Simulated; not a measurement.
**Single-point calculation, with input and output: F**

System: F (2 atoms in the cell).
Method: DFT, PBE, PAW with the program's default frozen-core files, scalar-relativistic, no spin polarisation.

It belongs to a series of runs on one base structure; here: PAW files. Figures and captions count atoms from 1; the log counts them from 0 in places.

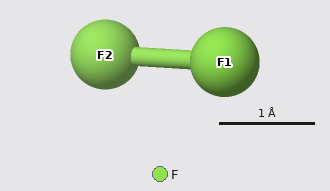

Fig. 1: The structure (ball-and-stick view of the molecule without its box, seen at a tilt; atoms are numbered from 1 in the order of the input).

### Input
```yaml
crystal:
  lattice:
    - [9.0, 0.0, 0.0]
    - [0.0, 9.2, 0.0]
    - [0.0, 0.0, 10.4]
  atoms:
    - { symbol: F, position: [0.5, 0.5, 0.4320133819] }
    - { symbol: F, position: [0.5, 0.5, 0.5679866181] }
kpoints:
  mp_grid: { grid: [1, 1, 1] }
scf:
  occupations: { method: fermi_dirac, width: 0.01 }
hamiltonian:
  xc: pbe
  pseudopotentials: { kind: paw }
output:
  forces: true
  stress: true
  eigenvalues: true
  write_density: true
  write_potential: true
  elf: true
  volumetric_format: npy
```

Hardware: 4 threads of Arm Neoverse V1, 24 GiB of memory available, shared host.

Launch command:
```bash
dft run input.yaml --threads 4 --pin off --max-ram 10240MiB --backend cpu --events-out ev --progress --plain --runs-dir out
```

### The program's output
```
Engine: dft, aarch64-unknown-linux-gnu
Pseudopotentials: kind: paw
Pseudopotential: F, paw, valence charge 7, recommended cutoff 420 eV (normal), F.paw
Functional definition: PBE
  parameter kappa = 0.804
  parameter beta = 0.06672455060314922
  exchange = pbe_x(kappa = kappa, mu = beta*pi^2/3)
  correlation = pbe_c(beta = beta)
Crystal: 2 atoms, lattice volume = 861.120 Å³
Basis set: ecut = 420 eV, 16847 PW (Γ), exchange–correlation on 128×128×144 points (8 copies of the dense FFT grid, shifted against one another)
Bands: 11, of which v1, the nominal top of the filled ones, is band 7 counted from 1 (6 counted from 0)
Symmetry: 8 space group operations
Space group: Pmmm (ITA 47), of the structure as read, at distance tolerance 9.5e-5 Å
k-points: 1
Non-local potential: F, projectors of the file, l = 0: 2, l = 1: 2, l = 2: 1
PAW form: soft (Blöchl's): semilocal exchange-correlation on the pseudo side does not see the compensation charge
PAW one-centre angular grid: F, 110 points (default); XC on 64 Gauss nodes
Initial density: superposition of atomic densities (neutral atoms: chi_scale 0, normalization atom), corrected by the library's trained network
Initial wavefunctions: pseudopotential atomic-orbital guess
Functional: x = pbe(κ = 0.804, μ = 0.2195149727645171), c = pbe(β = 0.06672455060314922)
SCF iter   1: F=—  HF=-1611.184889 eV  |F-HF|=—  |Δ(HF+E_count)|=         —  Δρ=3.33e-4  dr2=1.02e-4  ethr=1.77e-3  ⟨swp⟩=5.0  Hψ=68  notcnv=0
preconditioner: auto → Resta (q_TF=auto, 1.373 Å⁻¹)  ε∞=1.1  [insulator: Δε(μ)=3.596 eV  Ē_g=10.841 eV  σ=0.010 eV  W_gap=1.00  n_scr=30 (ndim 8)  ℏωp=4.0 eV  f_vac=0.931  D(μ)=0.00/eV (n_scr^D=0)  ε∞_Penn≈1.1  vacuum switching on, ρ_ref=8.5e-3 e/Å³]
SCF iter   2: F=—  HF=-1611.186297 eV  |F-HF|=—  |Δ(HF+E_count)|=   1.41e-3  Δρ=1.89e-4  dr2=4.51e-5  ethr=7.30e-7  ⟨swp⟩=4.0  Hψ=34  notcnv=0
SCF iter   3: F=—  HF=-1611.186793 eV  |F-HF|=—  |Δ(HF+E_count)|=   4.96e-4  Δρ=7.57e-5  dr2=6.00e-6  ethr=3.22e-7  ⟨swp⟩=4.0  Hψ=23  notcnv=0
SCF iter   4: F=—  HF=-1611.186927 eV  |F-HF|=—  |Δ(HF+E_count)|=   1.34e-4  Δρ=1.29e-5  dr2=4.96e-7  ethr=4.29e-8  ⟨swp⟩=4.0  Hψ=26  notcnv=0
iter 5 did not close the SCF: its close was put off for the readings that it lacked (scf_convergence_deferred on its scf_iter line)
SCF iter   5: F=-1611.186928 eV  HF=-1611.186928 eV  |F-HF|=9.97e-8  |Δ(HF+E_count)|=   5.21e-7  Δρ=5.54e-6  dr2=9.47e-8  ethr=3.55e-9  ⟨swp⟩=2.0  Hψ=18  notcnv=0
SCF iter   6: F=-1611.186928 eV  HF=-1611.186928 eV  |F-HF|=1.09e-8  |Δ(HF+E_count)|=   1.10e-7  Δρ=2.19e-6  dr2=1.46e-8  ethr=6.76e-10  ⟨swp⟩=8.0  Hψ=74  notcnv=0
SCF 1 converged in 6 iterations: F = -1611.186928 eV  dr2 = 1.46e-8
  greatest PAW one-centre occupation: 0.939 electrons in one spin orbital (limit 2), on the F atom at site 1 (counted from 0), in its partial waves of l = 0
```

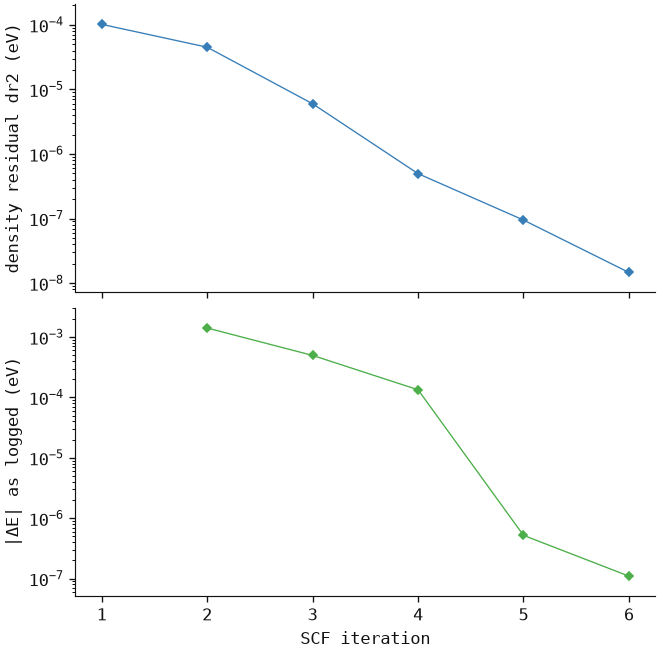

Fig. 2: Convergence of the self-consistent field: density residual dr2 and size of the energy change against the SCF iteration. The residual falls at every step.

```
WARN: The output density's exchange-correlation potential varies sharply where the density is thin. Do not read a vacuum level from v_tot or v_xc, or from such a field of the output density. On a cell that repeats whose density bears no net charge and no dipole along the vacuum's axis use v_es (v_loc + v_h of the components); under efield.dipole_correction with no amplitude use v_es + v_field, which holds any external_charges[].barrier, or the levels of the report's work_function block, which leave it out; under a non-zero efield.amplitude the vacuum is tilted and has no level; on a cell that repeats and bears such a dipole with no correction it is tilted too, and efield.dipole_correction with no amplitude gives each side of its ramp a level where efield: is served; in a cell that repeats whose density bears a net charge (total_charge, or a fill off its count) it is curved and has none; of a slab under crystal.periodic whose density bears no net charge use v_es, which has a level on each side, short of where the two are joined; of another it falls or rises all the way out and has none; of a slab beside external_charges read slab_vacuum_level instead, which it has where they leave it neutral. The grid or the basis barely resolves most such structure, and the values can differ between equally converged runs; as a rule a tighter scf.convergence.dr2_threshold does not remove it. Where the density itself ripples (under the LDA too) a higher basis.ecutwfc lessens it. The files hold the spikes' plane waves up to the density's cutoff. Files: v_tot_of_output_density and the like, and their columns of v_z.tsv (output.write_potential); v_xc_of_output_density and the like, and their columns of v_comp_z.tsv (output.write_potential_components). Measured: with its Gaussian average of σ = 0.25 Å subtracted twice, the exchange-correlation potential is over 0.1 eV at 18 of the grid points where the equally averaged density (valence and model cores) is under 1e-3 e/Å³, and 0.116 eV at the most among them, at an averaged density of 5.0e-7 e/Å³. The input density's (outcome.potential() and, of a run that writes arrays, v_tot and v_xc) is over 0.1 eV, so measured, at 30 points of its own thin density, 0.124 eV at the most. See output.write_potential in the manual, Limitations
SCF converged after 6 iterations
Free energy (F): -1611.186928 eV
Harris-Foulkes:  -1611.186928 eV  (|F-HF|=1.09e-8)
Internal energy: -1611.186928 eV  (E = F + TS)
E sigma→0 (E₀):  -1611.186928 eV
Fermi energy:    -7.441009 eV
--- Per-component energies (eV) ---
  E_band       = -240.447855
  E_kinetic    = 403.541229
  E_local      = -2918.015950  (includes V_loc(G=0)·N_el)
  E_nonlocal   = 146.816405
  E_hartree    = 1227.831193
  E_xc         = -156.051080
  E_vxc        = -199.850943  (∫ρ·V_xc dr)
  E_paw        = -398.231343  (= ΣΔE_a)
  E_vpaw       = -128.600794  (= ΣTr[D̂ρ^β])
  E_aug_tail   = 0.004043  (compensation charges beyond the density's cutoff)
  E_ewald      = 82.918575
  E_smearing   = -0.000000  (= −TS)
  E_closure    = 0.000000  (closes the sum)
  Σ components = -1611.186928   (vs F -1611.186928, Δ=0.00e0)
--- Forces (eV/Å), atoms counted from 1 ---
  atom   1  F      0.00000000     0.00000000     0.00326665
  atom   2  F     -0.00000000    -0.00000000    -0.00326665
  max |Σ_I F_I| component: 1.81e-25 eV/Å
--- Stress (GPa, compression-positive) ---
       -0.000643      -0.000000      -0.000000
       -0.000000       0.000486       0.000000
       -0.000000       0.000000      -0.001161
  P = ⅓ Tr σ = -0.0004 GPa (-0.004 kbar)
--- Band table (eV) ---
  k-point 0: bands = ["-33.7788", "-27.5180", "-15.2048", "-12.6175", "-12.6169", "-9.2442", "-9.2438", "-5.6450", "-0.2600", "1.1402", "1.2103"]
```

### File rho_z.tsv
```
# z_ang	rho[e/angstrom^3]
# format = dft-planar-average/11
# lattice	9.000000000	0.000000000	0.000000000
# lattice	0.000000000	9.200000000	0.000000000
# lattice	0.000000000	0.000000000	10.400000000
# sites	2
# site	9	4.500000000	4.600000000	4.492939172
# site	9	4.500000000	4.600000000	5.907060828
0.000000	-3.808699e-6
0.144444	3.800890e-6
0.288889	-3.702027e-6
0.433333	3.594280e-6
0.577778	-3.378760e-6
0.722222	3.195274e-6
0.866667	-2.842904e-6
1.011111	2.626209e-6
1.155556	-2.061713e-6
1.300000	1.965481e-6
1.444444	-9.489232e-7
1.588889	1.454775e-6
1.733333	8.993167e-7
1.877778	1.784626e-6
2.022222	4.717734e-6
2.166667	5.559212e-6
2.311111	1.532720e-5
2.455556	2.124332e-5
2.600000	4.885630e-5
2.744444	8.135815e-5
2.888889	1.675728e-4
3.033333	3.018722e-4
3.177778	6.002560e-4
3.322222	1.149931e-3
3.466667	2.277926e-3
3.611111	4.482064e-3
3.755556	9.032754e-3
3.900000	1.812358e-2
4.044444	3.543379e-2
4.188889	6.284933e-2
4.333333	9.621563e-2
4.477778	1.141012e-1
4.622222	9.782791e-2
4.766667	6.563876e-2
4.911111	4.024669e-2
5.055556	2.586881e-2
5.200000	2.156929e-2
5.344444	2.586881e-2
5.488889	4.024669e-2
5.633333	6.563876e-2
5.777778	9.782791e-2
5.922222	1.141012e-1
6.066667	9.621563e-2
6.211111	6.284933e-2
6.355556	3.543379e-2
6.500000	1.812358e-2
6.644444	9.032754e-3
6.788889	4.482064e-3
6.933333	2.277926e-3
7.077778	1.149931e-3
7.222222	6.002560e-4
7.366667	3.018722e-4
7.511111	1.675728e-4
7.655556	8.135815e-5
7.800000	4.885630e-5
7.944444	2.124332e-5
8.088889	1.532720e-5
8.233333	5.559212e-6
8.377778	4.717734e-6
8.522222	1.784626e-6
8.666667	8.993167e-7
8.811111	1.454775e-6
8.955556	-9.489232e-7
9.100000	1.965481e-6
9.244444	-2.061713e-6
9.388889	2.626209e-6
9.533333	-2.842904e-6
9.677778	3.195274e-6
9.822222	-3.378760e-6
9.966667	3.594280e-6
10.111111	-3.702027e-6
10.255556	3.800890e-6
```

### File v_z.tsv
```
# z_ang	v_es[eV]	v_tot_of_output_density[eV]	v_es_of_output_density[eV]
# format = dft-planar-average/11
# xc	pbe
# density_cutoff_ev	1680
# datasets	F=:simpson_from_first_knot:soft
# lattice	9.000000000	0.000000000	0.000000000
# lattice	0.000000000	9.200000000	0.000000000
# lattice	0.000000000	0.000000000	10.400000000
# sites	2
# site	9	4.500000000	4.600000000	4.492939172
# site	9	4.500000000	4.600000000	5.907060828
0.000000	1.944446e-1	1.433190e-1	1.944403e-1
0.144444	1.943508e-1	1.418403e-1	1.943465e-1
0.288889	1.944451e-1	1.405778e-1	1.944407e-1
0.433333	1.943497e-1	1.380428e-1	1.943453e-1
0.577778	1.944463e-1	1.308129e-1	1.944419e-1
0.722222	1.943473e-1	1.245612e-1	1.943430e-1
0.866667	1.944483e-1	1.198716e-1	1.944439e-1
1.011111	1.943433e-1	1.113993e-1	1.943389e-1
1.155556	1.944509e-1	1.008679e-1	1.944465e-1
1.300000	1.943367e-1	8.808631e-2	1.943323e-1
1.444444	1.944532e-1	7.216636e-2	1.944488e-1
1.588889	1.943248e-1	5.308438e-2	1.943204e-1
1.733333	1.944515e-1	3.161293e-2	1.944471e-1
1.877778	1.942994e-1	5.192832e-3	1.942949e-1
2.022222	1.944332e-1	-2.599041e-2	1.944288e-1
2.166667	1.942346e-1	-6.322640e-2	1.942302e-1
2.311111	1.943540e-1	-1.060296e-1	1.943496e-1
2.455556	1.940428e-1	-1.556595e-1	1.940384e-1
2.600000	1.940578e-1	-2.120182e-1	1.940534e-1
2.744444	1.934256e-1	-2.759664e-1	1.934212e-1
2.888889	1.929907e-1	-3.459532e-1	1.929862e-1
3.033333	1.913134e-1	-4.229581e-1	1.913090e-1
3.177778	1.891301e-1	-5.053919e-1	1.891258e-1
3.322222	1.838266e-1	-5.941624e-1	1.838224e-1
3.466667	1.747826e-1	-6.943818e-1	1.747788e-1
3.611111	1.576980e-1	-8.150921e-1	1.576951e-1
3.755556	1.304936e-1	-9.612045e-1	1.304920e-1
3.900000	4.159726e-3	-1.222887e0	4.160512e-3
4.044444	-1.950462e-1	-1.559064e0	-1.950420e-1
4.188889	-3.665282e-1	-1.845673e0	-3.665194e-1
4.333333	-4.808120e-1	-2.035593e0	-4.807985e-1
4.477778	-5.309019e-1	-2.110751e0	-5.308849e-1
4.622222	-5.412714e-1	-2.091993e0	-5.412533e-1
4.766667	-4.776356e-1	-1.952789e0	-4.776187e-1
4.911111	-3.389091e-1	-1.709062e0	-3.388946e-1
5.055556	-1.570700e-1	-1.416863e0	-1.570579e-1
5.200000	-4.543747e-2	-1.252447e0	-4.542626e-2
5.344444	-1.570700e-1	-1.416863e0	-1.570579e-1
5.488889	-3.389091e-1	-1.709062e0	-3.388946e-1
5.633333	-4.776356e-1	-1.952789e0	-4.776187e-1
5.777778	-5.412714e-1	-2.091993e0	-5.412533e-1
5.922222	-5.309019e-1	-2.110751e0	-5.308849e-1
6.066667	-4.808120e-1	-2.035593e0	-4.807985e-1
6.211111	-3.665282e-1	-1.845673e0	-3.665194e-1
6.355556	-1.950462e-1	-1.559064e0	-1.950420e-1
6.500000	4.159726e-3	-1.222887e0	4.160512e-3
6.644444	1.304936e-1	-9.612045e-1	1.304920e-1
6.788889	1.576980e-1	-8.150921e-1	1.576951e-1
6.933333	1.747826e-1	-6.943818e-1	1.747788e-1
7.077778	1.838266e-1	-5.941624e-1	1.838224e-1
7.222222	1.891301e-1	-5.053919e-1	1.891258e-1
7.366667	1.913134e-1	-4.229581e-1	1.913090e-1
7.511111	1.929907e-1	-3.459532e-1	1.929862e-1
7.655556	1.934256e-1	-2.759664e-1	1.934212e-1
7.800000	1.940578e-1	-2.120182e-1	1.940534e-1
7.944444	1.940428e-1	-1.556595e-1	1.940384e-1
8.088889	1.943540e-1	-1.060296e-1	1.943496e-1
8.233333	1.942346e-1	-6.322640e-2	1.942302e-1
8.377778	1.944332e-1	-2.599041e-2	1.944288e-1
8.522222	1.942994e-1	5.192832e-3	1.942949e-1
8.666667	1.944515e-1	3.161293e-2	1.944471e-1
8.811111	1.943248e-1	5.308438e-2	1.943204e-1
8.955556	1.944532e-1	7.216636e-2	1.944488e-1
9.100000	1.943367e-1	8.808631e-2	1.943323e-1
9.244444	1.944509e-1	1.008679e-1	1.944465e-1
9.388889	1.943433e-1	1.113993e-1	1.943389e-1
9.533333	1.944483e-1	1.198716e-1	1.944439e-1
9.677778	1.943473e-1	1.245612e-1	1.943430e-1
9.822222	1.944463e-1	1.308129e-1	1.944419e-1
9.966667	1.943497e-1	1.380428e-1	1.943453e-1
10.111111	1.944451e-1	1.405778e-1	1.944407e-1
10.255556	1.943508e-1	1.418403e-1	1.943465e-1
```

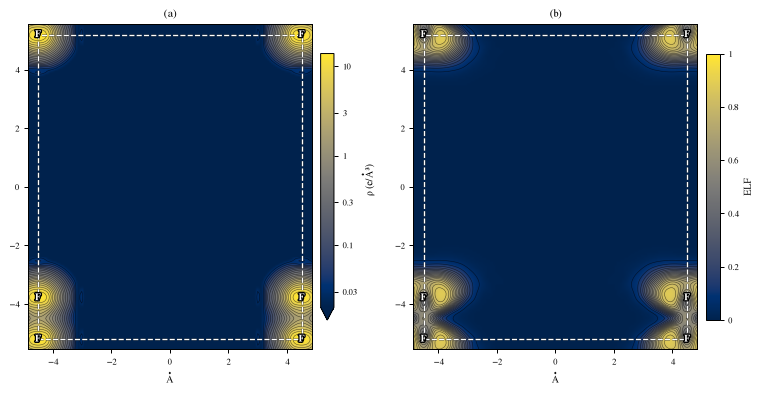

Fig. 3: (a) valence pseudo-density; (b) ELF on the (010) plane of the conventional cell. Atoms in the plane: F. F–F (1.41 Å): ρ is about 1.8 e/Å³ halfway; the ELF peaks at about 0.60 between the atoms. The density dies away to nearly zero in the voids. The fields are those of the smooth PAW valence density.

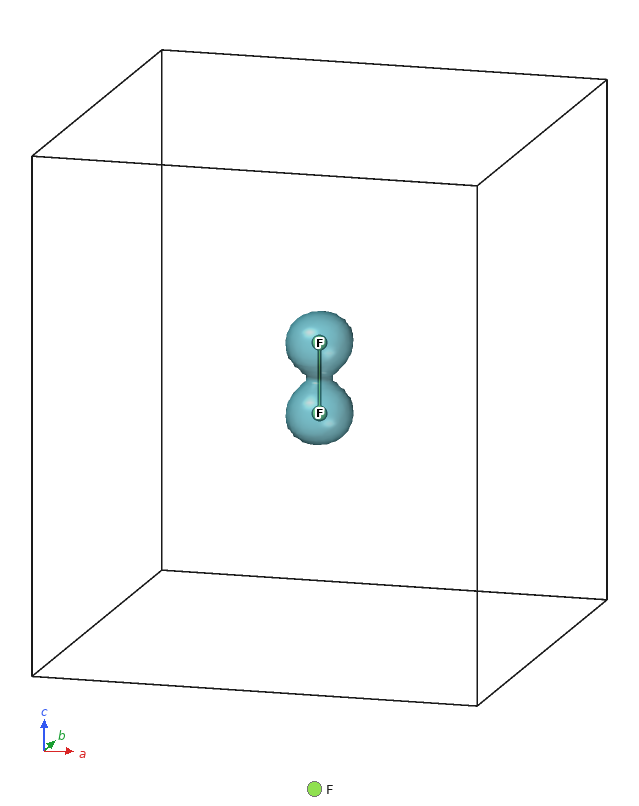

Fig. 4: Isosurface of the valence electron density at 1.5 e/Å³ (cyan), seen slightly off an axis. Sticks mark near contacts. The outline is the cell set on symmetry axes. At this value the density breaks into separate islands; it holds about 70 % of the electrons treated as valence. On the grid the lowest density along these lines, outside the cores, is 1.8 e/Å³ (F–F, 1.41 Å).

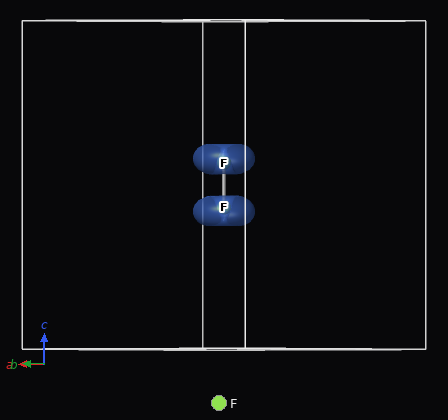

Fig. 5: Isosurface of the electron localisation function at 0.7 (blue), seen at an oblique angle. Only the valence region is drawn (cores and ρ < 0.01 e/Å³ removed). Sticks mark near contacts. The outline is the cell set on symmetry axes. Profiles from the grid: F–F (1.41 Å): the ELF peaks at about 0.60 between the atoms.

### Summary

```tsv
quantity	value
outcome	converged
space group (tolerance 0.01 Å)	Pmmm (47)
electrons treated	14
free energy	−1611.1869 eV
Fermi energy	−7.441 eV
gap on the k-point mesh	3.60 eV
pressure	0.00 GPa
largest force (length of the vector)	0.003 eV/Å
wall time	1 s (CPU time 3.4 s)
peak memory	0.53 GiB
```

### Notes

Warnings of the run: the exchange-correlation potential is rough where the density is thin.
